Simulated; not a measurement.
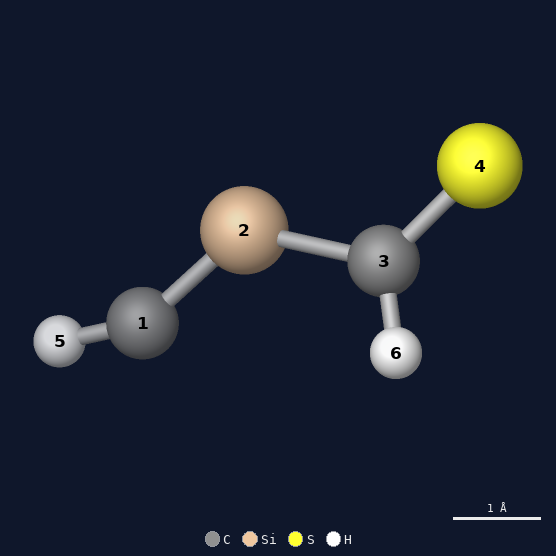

Orthographic view with a scale bar. The geometry was computed by an optimisation with PBE0-D4/def2-TZVP. No frequency run is at hand to confirm it as a minimum.

Reconstruct the coordinates (Å) as seen: x to the right, y up, z towards the viewer, origin at the mean of the atomic positions.

```xyz
6
C2H2SSi
C   -1.63  -0.51  -0.76
Si  -0.46   0.56  -0.33
C    1.14   0.21   0.56
S    2.25   1.30   0.97
H   -2.58  -0.72  -1.22
H    1.28  -0.85   0.79
```

Cost: the PBE0-D4/def2-TZVP run behind this (6 atoms in its input) needed 26 s (wall time) on 2 threads of Arm Neoverse V2. The host was shared with other jobs. The program was a development build.
